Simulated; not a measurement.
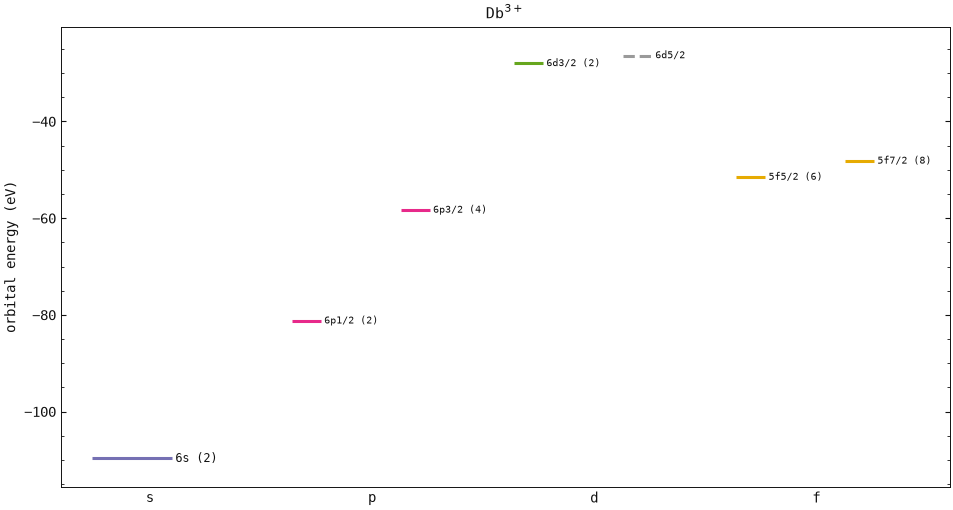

Fig. 1: The outer levels are drawn by angular momentum (occupations in brackets, the lower j at the left of each column, empty levels dashed). The highest occupied level is 6d3/2 at −28.0 eV. The highest 3 occupied levels, from the top down, are 6d3/2 (−28.0 eV), 5f7/2 (−48.2 eV), 5f5/2 (−51.5 eV). The lowest empty level drawn is 6d5/2 at −26.4 eV. Spin-orbit splittings: 6d 1.63 eV, 5f 3.34 eV, 6p 22.9 eV.

# Run report: Db³⁺, atomic calculation

Db³⁺ (Z = 105, 102 electrons) in the configuration [Rn] 5f14 6d2 (6d3/2: 2). Computed at this level: Dirac Kohn-Sham, PBE, spin-unpolarised, spherical densities, finite nucleus (the in-house radial solver).

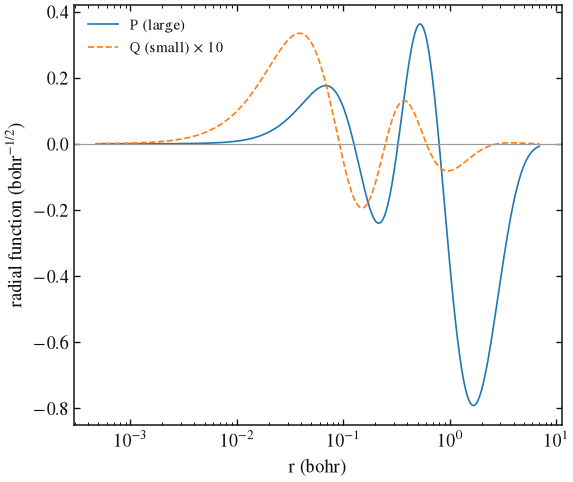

Fig. 2: The large and small radial components of the 6d3/2 spinor. The spinor has κ = 2: the large component has l = 2 and 3 radial nodes (r = 0.126, 0.328 and 0.799 bohr), the small one has l = 1. The small component carries 0.015 % of the norm; ⟨r⟩ = 2.02 bohr and the eigenvalue is −28.0 eV.

These pictures come from the run below.

### Input file
```
Z 105
configuration [Rn] 5f14 6d2
relativity Dirac
functional pbe,pbe
spin unpolarised
j_filling energy
nucleus finite rms 5.9599 fm
c 137.035999084
```

Energies in input and log are in hartree, lengths in bohr (the nuclear radius in fm).

Launched within a batch (the task file carries these settings):
```bash
python <driver script> task.json out
```

### The program's output
```
1s1/2   1   2.0000       -5920.38314755
2s1/2   1   2.0000       -1167.23996969
2p1/2   1   2.0000       -1133.41281456
2p3/2   1   4.0000        -855.16603172
3s1/2   1   2.0000        -307.36982027
3p1/2   1   2.0000        -291.25333034
3p3/2   1   4.0000        -224.98098710
3d3/2   1   4.0000        -199.71285922
3d5/2   1   6.0000        -187.51518812
4s1/2   1   2.0000         -84.95763897
4p1/2   1   2.0000         -77.27697716
4p3/2   1   4.0000         -58.89811688
4d3/2   1   4.0000         -46.85787836
4d5/2   1   6.0000         -43.70085671
4f5/2   1   6.0000         -27.84457099
4f7/2   1   8.0000         -26.94303630
5s1/2   1   2.0000         -21.08187046
5p1/2   1   2.0000         -17.79498694
5p3/2   1   4.0000         -12.82938315
5d3/2   1   4.0000          -8.03109106
5d5/2   1   6.0000          -7.30750316
5f5/2   1   6.0000          -1.89260366
5f7/2   1   8.0000          -1.76980498
6s1/2   1   2.0000          -4.03110931
6p1/2   1   2.0000          -2.98482831
6p3/2   1   4.0000          -2.14287500
6d3/2   1   2.0000          -1.02876989
6d5/2   1   0.0000          -0.96878965
Etot -39717.49187967025
Ekin 53120.334290505925
Encl -106597.89820442899
Eh 14376.52912615258
Exc -616.4570918997656
err 1.669665815801506e-08
it 15
```

### Orbitals

```
orbital  occupation  energy (eV)  ⟨r⟩ (bohr)  outer maximum (bohr)
     1s           2    −161101.8     0.01106               0.00622
     2s           2     −31762.2     0.04547                0.0391
  2p1/2           2     −30841.7     0.03592                0.0265
  2p3/2           4     −23270.3     0.04810                0.0373
     3s           2      −8364.0      0.1195                 0.112
  3p1/2           2      −7925.4      0.1111                 0.102
  3p3/2           4      −6122.0      0.1328                 0.123
  3d3/2           4      −5434.5      0.1136                0.0937
  3d5/2           6      −5102.5      0.1197                0.0990
     4s           2      −2311.8      0.2570                 0.247
  4p1/2           2      −2102.8      0.2531                 0.242
  4p3/2           4      −1602.7      0.2937                 0.281
  4d3/2           4      −1275.1      0.2861                 0.267
  4d5/2           6      −1189.2      0.2974                 0.278
  4f5/2           6     −757.689      0.2781                 0.230
  4f7/2           8     −733.157      0.2834                 0.234
     5s           2     −573.667      0.5163                 0.498
  5p1/2           2     −484.226      0.5285                 0.505
  5p3/2           4     −349.105      0.6119                 0.581
  5d3/2           4     −218.537      0.6598                 0.609
  5d5/2           6     −198.847      0.6871                 0.632
     6s           2     −109.692       1.113                  1.02
  6p1/2           2      −81.221       1.216                  1.10
  6p3/2           4      −58.311       1.469                  1.31
  5f5/2           6      −51.500      0.8857                 0.716
  5f7/2           8      −48.159      0.9114                 0.731
  6d3/2           2      −27.994       2.016                  1.68
  6d5/2           0      −26.362       2.124                  1.77
```

### Slater integrals of the outer shells (hartree)

| integral | value |
| --- | --- |
| F0(6d3/2,6d3/2) | 0.4480 |
| F2(6d3/2,6d3/2) | 0.2396 |
| F4(6d3/2,6d3/2) | 0.1600 |
| F0(6d3/2,5f7/2) | 0.5556 |
| F2(6d3/2,5f7/2) | 0.1733 |
| F4(6d3/2,5f7/2) | 0.0892 |
| G1(6d3/2,5f7/2) | 0.0820 |
| G3(6d3/2,5f7/2) | 0.0651 |
| G5(6d3/2,5f7/2) | 0.0502 |
| F0(6d3/2,5f5/2) | 0.5576 |
| F2(6d3/2,5f5/2) | 0.1688 |
| F4(6d3/2,5f5/2) | 0.0856 |
| G1(6d3/2,5f5/2) | 0.0745 |
| G3(6d3/2,5f5/2) | 0.0605 |
| G5(6d3/2,5f5/2) | 0.0469 |
| F0(6d3/2,6p3/2) | 0.5087 |
| F2(6d3/2,6p3/2) | 0.2556 |
| G1(6d3/2,6p3/2) | 0.3015 |
| G3(6d3/2,6p3/2) | 0.1883 |
| F0(6d3/2,6d5/2) | 0.4360 |

### Summary

| quantity | value |
| --- | --- |
| outcome | converged |
| total energy | −39717.4919 hartree |
| kinetic energy | 53120.3343 hartree |
| electron–nucleus energy | −106597.8982 hartree |
| Hartree energy | 14376.5291 hartree |
| exchange–correlation energy | −616.457092 hartree |
| radius at density 0.001 e/bohr³ | 3.56 bohr |
| SCF iterations | 15 |
| hardware | 1 thread of Arm Neoverse N1, 45 GiB of memory available, shared host |

The run behind this took 0.28 s (wall time) on one thread of Arm Neoverse N1. The machine was shared with other jobs, which can slow a run.
